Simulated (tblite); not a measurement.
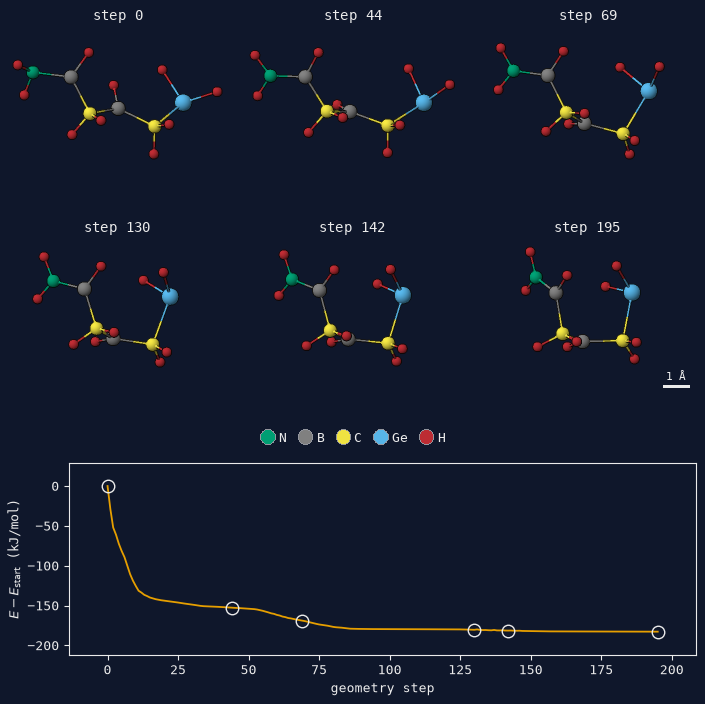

Frames of a relaxation of C2H10B2GeN (multiplicity 2), marked on the history of the run. A ball-and-stick model, seen at a tilt.

Computed with GFN2-xTB geometry optimisation, gas phase (tblite 0.8.0). 

### Describe the path.

After 195 geometry steps the energy has fallen by 182.8 kJ/mol. The atom that moves furthest after the best rigid fit is an H atom (3.22 Å). Largest moves by element: H 3.22 Å, N 1.39 Å, Ge 1.31 Å, B 0.84 Å, C 0.38 Å. Some distances before and after: B–N 1.545 → 1.383 Å, C–Ge 1.956 → 2.031 Å, H–N 1.049 → 1.006 Å, Ge–H 1.531 → 1.561 Å. Among the angles between lasting bonds that change: B–N–H 109.2° → 123.1°, B–N–H 111.0° → 124.1°, H–Ge–H 109.8° → 98.0°. Among other motions, groups turn about B–C by about 75°, B–C by about 65°, C–Ge by about 60°. From step 0 to 44: an H atom moves most (0.99 Å), energy −152.7 kJ/mol. From step 44 to 69: an H atom moves most (1.34 Å), energy −16.2 kJ/mol. From step 69 to 130: an H atom moves most (1.04 Å), energy −11.6 kJ/mol. From step 130 to 142: an H atom moves most (0.37 Å), energy −0.99 kJ/mol. From step 142 to 195: an H atom moves most (0.53 Å), energy −1.35 kJ/mol.

The GFN2-xTB geometry optimisation behind this (16 atoms in its input) needed 1.2 s of wall time on one thread of Arm Neoverse V1, with a peak memory of 0.18 GiB. The host was shared with other jobs, which can slow a run.
